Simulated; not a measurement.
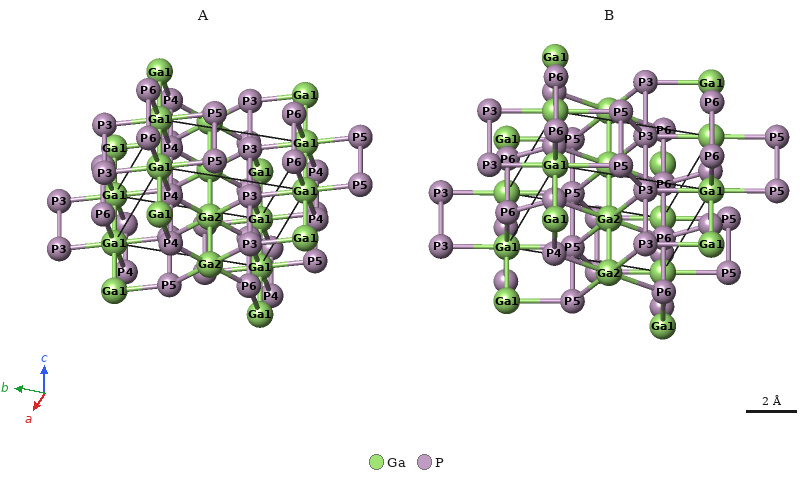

Two geometries of crystalline GaP2 (a generated structure, set up in P4/mbm) (coarse preliminary run), drawn at one scale. One is the start of a relaxation, the other its converged end. Style: ball-and-stick. Shown: the cell of the calculation, from a free direction.

All numbers below come from DFT PBE, scalar-relativistic, plane waves, PAW. (plane-wave cutoff 420 eV; k-point mesh 4 × 4 × 8; occupations gaussian; smearing width 0.1 eV; no spin polarisation; cell and atoms relaxed; force threshold 0.04 eV/Å; at most 70 steps)

Which geometry has the lower energy?

Answer. Structure B is the relaxed one. The largest moves relative to the cell, 0.58 Å, are those of P3, P4, P5 and P6. P6 goes along [−1 −1 0]. Ga stays in place. Cell: a = b 6.156 → 6.595 Å (+7.1 %), c 2.257 → 2.556 Å (+13.2 %). Volume +29.9 %. Near-neighbour distances that change, for instance: P3–P5 3.078 → 2.136 Å, Ga1–P3 2.268 → 2.652 Å, P3–P3 2.257 → 2.556 Å, Ga1–Ga1 2.257 → 2.556 Å. New near contacts form: P3–P5 (3.08 → 2.14 Å), P4–P6 (3.08 → 2.14 Å). Bond angles that change, for instance: Ga1–P3–Ga2 147.4° → 123.1°. The space group stays P4/mbm (No. 127). After 7 accepted moves (10 points after the start) the energy has fallen by 5.060 eV per cell of the calculation. Largest force component: 1 eV/Å at the start, 0.0005 eV/Å at the end. The pressure goes from 35.84 to 0.05 GPa. The line search rejected the trial step at point 5 of the run, counted from 0. The SCF was repeated twice at an unchanged geometry on a basis and grid sized afresh for the cell, which shifted the energy by 33.8 meV per cell of the calculation at most. The run took 88 s on 1 thread of Intel(R) Xeon(R) Processor @ 2.70GHz (shared host), peak memory 0.43 GiB.
